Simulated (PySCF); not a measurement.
Excited-state calculation of C₃H₁₁PSi₂

System: C₃H₁₁PSi₂, SMILES C=C[Si@@H](C)P[SiH3].
Method: TDDFT LDA/def2-SVPD, vertical, gas phase, core orbitals frozen in the response (PySCF 2.14.0).

The geometry comes from this level: PBE0-D3(BJ)/def2-SVP.

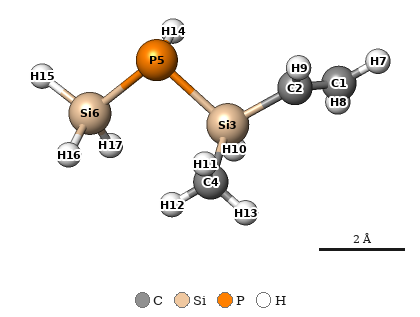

The structure as given in the input (ball-and-stick view, seen at a tilt; atoms are numbered from 1 in the order of the input). Bond lengths as drawn: C–C 1.34 Å, C–H 1.10 Å, C–Si 1.87 to 1.88 Å, H–P 1.43 Å, H–Si 1.49 to 1.50 Å and P–Si 2.26 to 2.27 Å.

**Input**
```
{"job": {"kind": "uv", "xc": "LDA", "basis": "def2-SVPD", "ip": true}, "charge": 0, "multiplicity": 1}
C     -3.156334    -0.606888     0.399873
C     -2.217159     0.308499     0.666831
Si    -0.507633     0.281774    -0.085793
C     -0.122399     1.882645    -0.990770
P      0.989080     0.090427     1.613081
Si     2.796400    -0.367920     0.340081
H     -4.152599    -0.572938     0.855569
H     -2.970631    -1.437914    -0.290534
H     -2.463200     1.114833     1.371604
H     -0.433967    -0.882679    -1.026617
H     -0.139462     2.733751    -0.292203
H      0.872425     1.849082    -1.461496
H     -0.869050     2.066391    -1.778768
H      0.684543    -1.279142     1.893232
H      3.877483    -0.920828     1.211144
H      3.273000     0.917692    -0.255501
H      2.532910    -1.333531    -0.773095
```

The first line tells a small driver script what to run in PySCF; the rest is the geometry in Å.

Run on 1 CPU thread, shared host.

**Output**
```
coarse grid: 14952 points
cycle   1  E = -1035.9405604065  dE =  2.422e-02  |g| = 5.753e-01  |ddm| = 5.325e+00
cycle   2  E = -1035.7957016276  dE =  1.449e-01  |g| = 9.001e-01  |ddm| = 1.985e+00
cycle   3  E = -1036.0285050367  dE = -2.328e-01  |g| = 1.395e-01  |ddm| = 1.297e+00
cycle   4  E = -1036.0325786834  dE = -4.074e-03  |g| = 8.728e-02  |ddm| = 2.978e-01
cycle   5  E = -1036.0346307354  dE = -2.052e-03  |g| = 1.952e-02  |ddm| = 1.104e-01
cycle   6  E = -1036.0347604700  dE = -1.297e-04  |g| = 3.497e-03  |ddm| = 4.133e-02
cycle   7  E = -1036.0347647452  dE = -4.275e-06  |g| = 1.323e-03  |ddm| = 9.936e-03
final grid: 128496 points
cycle   8  E = -1036.1768583115  dE = -2.906e-05  |g| = 3.861e-03  |ddm| = 9.978e-02
cycle   9  E = -1036.1768502958  dE =  8.016e-06  |g| = 6.272e-03  |ddm| = 1.831e-02
cycle  10  E = -1036.1768628462  dE = -1.255e-05  |g| = 9.544e-04  |ddm| = 1.188e-02
cycle  11  E = -1036.1768630384  dE = -1.921e-07  |g| = 4.911e-04  |ddm| = 1.707e-03
cycle  12  E = -1036.1768631076  dE = -6.926e-08  |g| = 8.598e-05  |ddm| = 7.469e-04
cycle  13  E = -1036.1768631100  dE = -2.329e-09  |g| = 2.764e-05  |ddm| = 2.155e-04
cycle  14  E = -1036.1768631102  dE = -2.592e-10  |g| = 6.051e-06  |ddm| = 5.255e-05
```

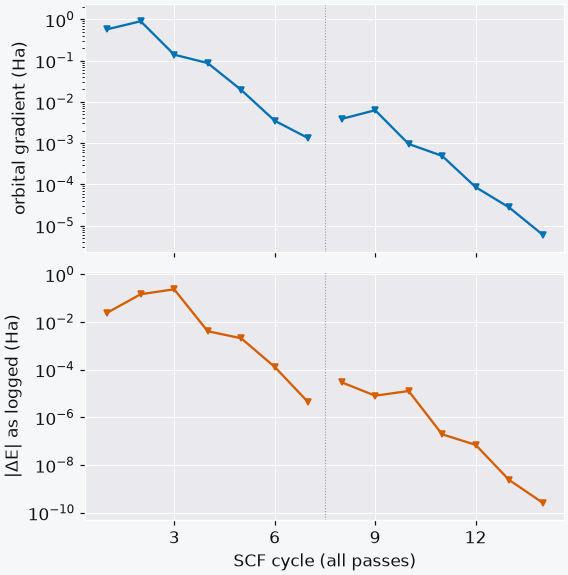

Convergence of the self-consistent field: orbital gradient and size of the energy change against the SCF cycle. The dotted line marks the change from a coarse to the final integration grid. The first 7 cycles use a coarse grid, the final grid takes over at cycle 8, and the field converges after 14 cycles in all.

```
converged SCF energy = -1036.1768631102

Static polarisability (au): isotropic 131.516, principal 110.636 116.846 167.067

Singlet excitations
state   eV       nm        f      main configurations
  1   4.3873    282.6   0.00900   H->L 0.97
  2   5.4670    226.8   0.11109   H-1->L 0.57, H-2->L 0.31
  3   5.6102    221.0   0.01052   H->L+1 0.64, H->L+2 0.28
  4   5.8281    212.7   0.04265   H->L+3 0.29, H->L+2 0.24, H->L+4 0.19
  5   5.8830    210.7   0.01095   H->L+3 0.27, H-2->L 0.25, H->L+2 0.20
  6   5.9388    208.8   0.09792   H-3->L 0.28, H-2->L 0.20, H->L+2 0.14
  7   6.0942    203.4   0.02379   H->L+4 0.56, H->L+5 0.14, H->L+3 0.13
  8   6.1574    201.4   0.00656   H-4->L 0.67, H-3->L 0.15, H->L+5 0.12
  9   6.2165    199.4   0.03015   H->L+5 0.53, H-1->L+1 0.23, H->L+4 0.09
 10   6.2252    199.2   0.05863   H-1->L+1 0.57, H->L+5 0.15, H-1->L+2 0.12

Triplet excitations (Tamm-Dancoff, eV): 4.2162 4.5291 5.2251 5.2551
Vertical ionisation energy (delta-SCF) = 9.0147 eV
Vertical electron affinity (delta-SCF) = -0.4026 eV
```

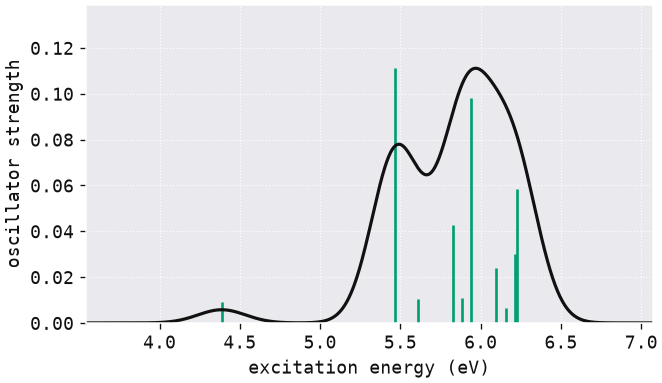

Computed excitations as sticks (degenerate states added up, dark ones marked on the axis), with a Gaussian envelope of 0.35 eV full width at half maximum, scaled to the tallest. Of the 10 states the lowest lies at 4.39 eV (f = 0.009); the strongest line is at 5.47 eV, or 227 nm (f = 0.111).

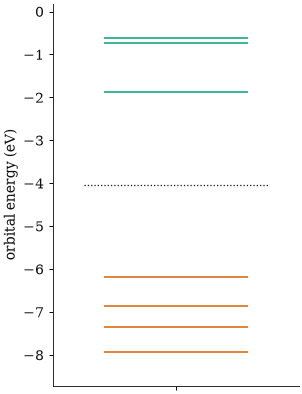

Orbital energies near the frontier; the dotted line parts filled from empty levels, and levels within 0.02 eV of each other stand side by side. Highest filled −6.19 eV, lowest empty −1.87 eV, 4.32 eV apart.

**Results in brief**

```csv
quantity,value
outcome,converged
total energy,−1036.176863 hartree
HOMO,−6.19 eV
LUMO,−1.87 eV
dipole moment,1.11 D
mean polarisability,131.52 a.u.
vertical ionisation energy,9.01 eV
vertical electron affinity,−0.40 eV
lowest singlet excitation,4.39 eV
wall time,3.2 min
peak memory,0.86 GiB
```
